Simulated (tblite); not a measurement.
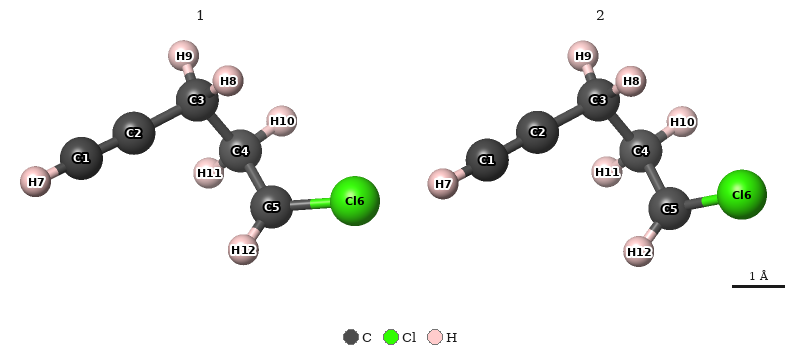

Two geometries of C5H6Cl (multiplicity 2), drawn at one scale. One is the start of a relaxation, the other its converged end. The picture is a ball-and-stick view, seen at a tilt.

The calculation used GFN2-xTB geometry optimisation, gas phase (tblite 0.8.0). 

> Which one is relaxed?

Structure 2 is the relaxed one. Cl6 moves most after the best rigid fit: 0.43 Å. By element the largest moves are Cl 0.43 Å, H 0.21 Å, C 0.13 Å. Some distances before and after: C2–C3 1.473 → 1.445 Å, C4–H10 1.110 → 1.092 Å, C1–H7 1.064 → 1.049 Å, C3–C4 1.546 → 1.556 Å. Bond angles that change, for instance: H10–C4–H11 106.3° → 109.1°, C4–C5–H12 124.4° → 121.6°. The energy falls by 5.52 kJ/mol in 69 geometry steps.

Cost: the GFN2-xTB geometry optimisation behind this (12 atoms in its input) took 0.27 s of wall time on one thread of Arm Neoverse V2, with a peak memory of 0.18 GiB. The host was shared with other jobs.
